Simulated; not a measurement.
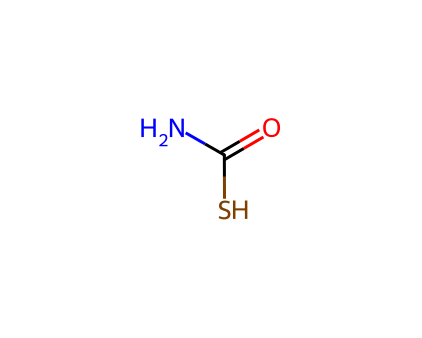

Structural formula above. The computed structure is the end point of a PBE-D4/def2-SVP optimisation. No frequency run is at hand to confirm it as a minimum.

What does the molecule look like in three dimensions?

Formula CH3NOS. As SMILES it reads `NC(=O)S`. It has no ring. Among its groups: amide. Coordination, clear cases only: 1 C trigonal planar; 1 S bent.

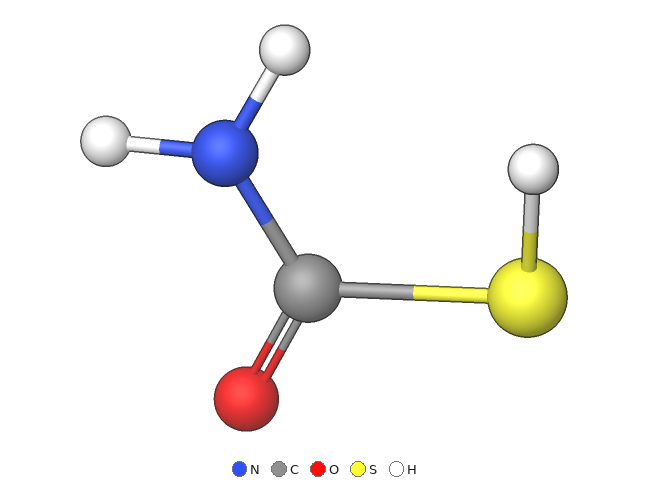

Timing: the calculation behind this (7 atoms in its input) needed 9.5 s of wall time on 2 threads of Arm Neoverse V2. The host was shared, so the time is rough. The program was a development build.
